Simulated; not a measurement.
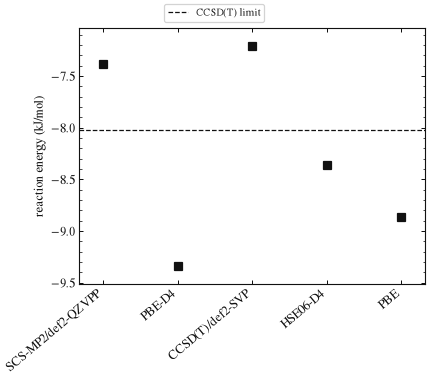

Electronic reaction energy of CH₇BClNSi (BN(C)[SiH2]Cl) + CH₉GeNSi (C[SiH2][NH][GeH3]) → GeSiNH₆Cl (Cl[SiH2][NH][GeH3]) + C₂H₁₀BNSi (BN(C)[SiH2]C) (SMILES in brackets) at several levels (functionals in def2-TZVPP unless a basis is named), isolated molecules at PBE0-D4 triple-zeta geometries, minima by their frequencies, no zero-point or thermal terms. The line is frozen-core CCSD(T) at the basis limit (MP2 extrapolated from triple and quadruple zeta, plus CCSD(T) less MP2 in a smaller set). No dispersion term is added to PBE. The distance of SCS-MP2/def2-QZVPP and CCSD(T)/def2-SVP to the limit includes basis error.

What range do the values span, the line included?

From −9.3 kJ/mol (PBE-D4) to −7.2 kJ/mol (CCSD(T)/def2-SVP).

Give the values.

| level | kJ/mol | less CCSD(T) limit |
| --- | --- | --- |
| SCS-MP2/def2-QZVPP | −7.4 | 0.6 |
| PBE-D4 | −9.3 | −1.3 |
| CCSD(T)/def2-SVP | −7.2 | 0.8 |
| HSE06-D4 | −8.4 | −0.3 |
| PBE | −8.9 | −0.8 |
| CCSD(T) limit | −8.0 | 0.0 |

Note: no scalar relativity up to krypton; outer-core shells are correlated without core-valence functions, which makes the correlated values less sure; one conformer of each flexible molecule.
